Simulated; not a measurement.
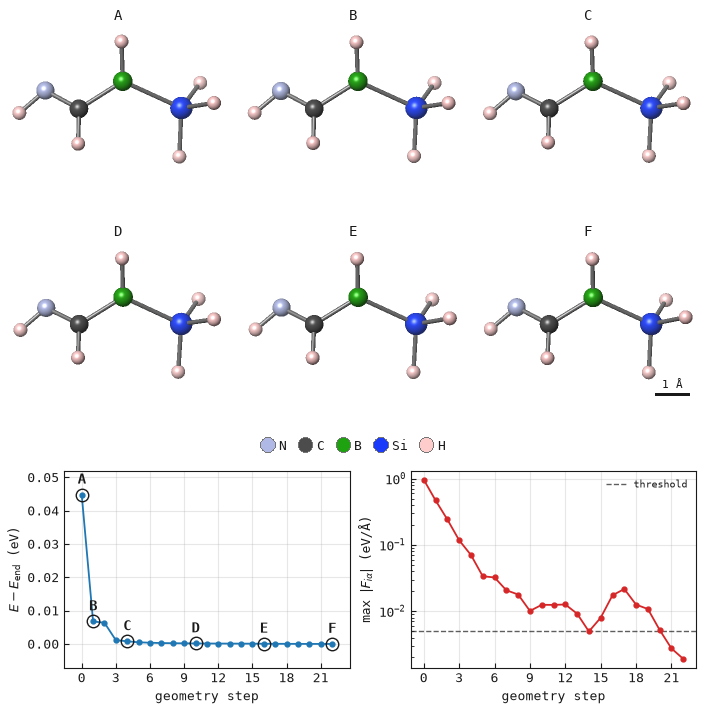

Frames of a relaxation of CH6BNSi, marked on the history of the run. The picture is a ball-and-stick view, seen face on.

The start comes from PBE-D4/def2-SVP.

These are results of RKS PBE0-D4/def2-TZVP, not measurements.

Input
```yaml
crystal:
  periodic: [false, false, false]
  atoms:
    - {symbol: N, position_ang: [-0.347855, 0.919659, -2.195259]}
    - {symbol: C, position_ang: [-0.701972, 0.775170, -0.957894]}
    - {symbol: B, position_ang: [0.489417, 0.535073, 0.022880]}
    - {symbol: Si, position_ang: [0.503649, -0.976994, 1.372999]}
    - {symbol: H, position_ang: [-1.173707, 0.862509, -2.825043]}
    - {symbol: H, position_ang: [-1.770184, 0.664717, -0.639697]}
    - {symbol: H, position_ang: [1.476017, 1.241690, -0.060515]}
    - {symbol: H, position_ang: [-0.720254, -1.856647, 1.349836]}
    - {symbol: H, position_ang: [1.720263, -1.849480, 1.181522]}
    - {symbol: H, position_ang: [0.607827, -0.366997, 2.754072]}
basis:
  gaussian: {orbitals: def2-TZVP}
hamiltonian: {xc: pbe0, dispersion: d4}
relax: {f_tol: 0.005, max_steps: 150}
```

Launched with:
```bash
dft run in.yaml --threads 2 --pin off --events-out ev --progress --plain --max-ram 4352MiB
```

Q: What happens along the run?

A: The largest moves after the best rigid fit, 0.14 Å, are those of H7 and H9. By element the largest moves are H 0.14 Å, N 0.08 Å, B 0.05 Å, C 0.03 Å, Si 0.02 Å. Among the contacts that change: Si4–H10 1.513 → 1.492 Å, B3–H7 1.216 → 1.195 Å, C2–H6 1.120 → 1.101 Å, N1–C2 1.295 → 1.276 Å. Among the angles between lasting bonds that change: N1–C2–B3 114.1° → 116.1°. After 22 geometry steps the energy has fallen by 0.045 eV. The largest force component goes from 0.96 to 0.0019 eV/Å. The forces were under the threshold at step 14 (counted from 0), but the run went on from there. The run took 2.4 min on 2 threads of Arm Neoverse N1, with other jobs on the host. From step 0 to 1: N and H atoms move most (0.03 Å), energy −0.038 eV. From step 1 to 4: H6 moves most (0.02 Å), energy −0.006 eV. From step 4 to 10: N and H atoms move most (0.05 Å), energy −0.001 eV. From step 10 to 16: H9 moves most (0.05 Å), energy 0.000 eV. From step 16 to 22: H atoms move most (0.05 Å), energy 0.000 eV.
